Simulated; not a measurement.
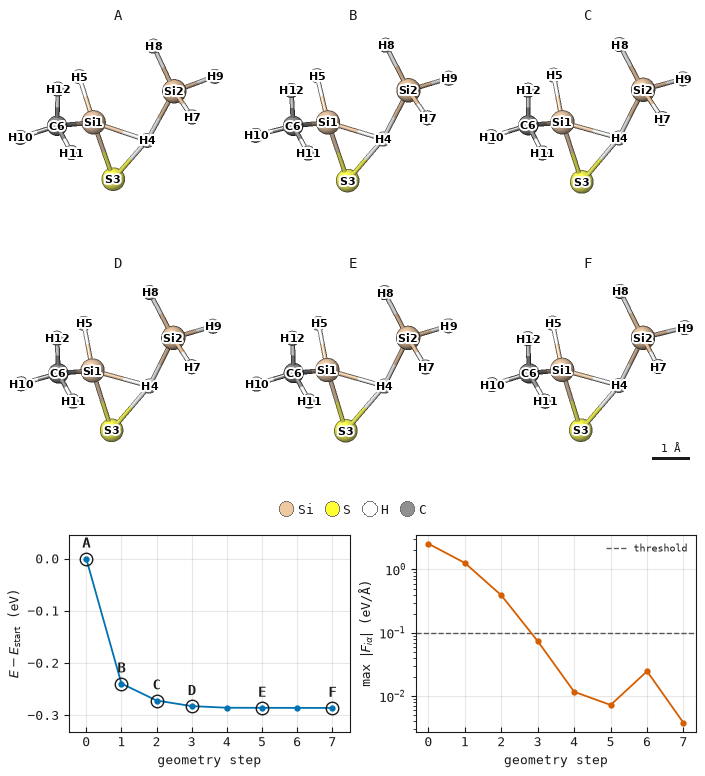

Frames of a saddle-point search of CH₈SSi₂, marked on the history of the run. A ball-and-stick model, seen from a free direction.

These are results of RKS PBE0-D4/def2-SVP, not measurements.

The input:
```yaml
crystal:
  periodic: [false, false, false]
  atoms:
    - {symbol: Si, position_ang: [-0.545155, -0.360063, -0.812954]}
    - {symbol: Si, position_ang: [1.720704, 0.214410, 0.303074]}
    - {symbol: S, position_ang: [-0.338834, -2.271633, -1.328460]}
    - {symbol: H, position_ang: [0.744957, -1.190192, -0.480319]}
    - {symbol: H, position_ang: [-0.491692, 0.661757, -1.985658]}
    - {symbol: C, position_ang: [-1.704806, 0.248363, 0.478457]}
    - {symbol: H, position_ang: [1.871197, -0.213928, 1.655565]}
    - {symbol: H, position_ang: [1.457635, 1.655266, 0.331827]}
    - {symbol: H, position_ang: [3.015030, 0.039281, -0.537463]}
    - {symbol: H, position_ang: [-2.747470, 0.121773, 0.163692]}
    - {symbol: H, position_ang: [-1.604061, -0.321766, 1.397867]}
    - {symbol: H, position_ang: [-1.467228, 1.351456, 0.734765]}
basis:
  gaussian: {orbitals: def2-SVP}
hamiltonian: {xc: pbe0, dispersion: d4}
saddle:
  f_tol: 0.1
  max_steps: 40
  mode_guess:
    - [-0.1892, -0.3133, -0.1480]
    - [0.1079, -0.0785, 0.0317]
    - [-0.3551, -0.1477, -0.1784]
    - [0.2410, 0.6862, 0.2662]
    - [0.0740, -0.0291, 0.0808]
    - [0.0599, -0.0134, -0.0070]
    - [0.0242, -0.0104, 0.0345]
    - [-0.0920, -0.0953, -0.0513]
    - [0.0571, 0.0128, -0.0049]
    - [0.0403, -0.0011, -0.0041]
    - [-0.0029, -0.0031, 0.0050]
    - [0.0347, -0.0069, -0.0243]
```

Command:
```bash
dft run in.yaml --threads 4 --pin off --events-out ev --progress --plain --max-ram 9574MiB
```

**What happens along the run?**

The energy falls by 0.286 eV in 7 geometry steps. Largest force component: 2.6 eV/Å at the start, 0.0038 eV/Å at the end. The largest move after the best rigid fit is that of H8, 0.14 Å. By element the largest moves are H 0.14 Å, S 0.11 Å, Si 0.07 Å, C 0.07 Å. Among the contacts that change: S3–H4 1.750 → 1.910 Å, Si1–H4 1.570 → 1.637 Å, Si2–H7 1.427 → 1.492 Å, Si2–H9 1.553 → 1.491 Å. Among the angles between lasting bonds that change: H4–Si1–H5 118.6° → 112.7°, S3–Si1–H5 115.6° → 121.1°, H8–Si2–H9 105.7° → 109.9°. From step 0 to 1: H5 moves most (0.10 Å), energy −0.239 eV. From step 1 to 2: H5 moves most (0.05 Å), energy −0.033 eV. From step 2 to 3: H12 moves most (0.03 Å), energy −0.011 eV. From step 3 to 5: H5 moves most (0.04 Å), energy −0.003 eV. From step 5 to 7: H7 moves most (0.07 Å), energy 0.000 eV.

```
step  E − E(0), eV  largest force component, eV/Å
   0        0.0000                         2.5507
   1       -0.2394                         1.2681
   2       -0.2719                         0.3917
   3       -0.2826                         0.0740
   4       -0.2857                         0.0118
   5       -0.2859                         0.0073
   6       -0.2860                         0.0248
   7       -0.2861                         0.0038
```

The run behind this (12 atoms in its input) needed 75 s of wall time on 4 threads of Arm Neoverse V2. The host was shared, so the time is rough. The program was a development build.
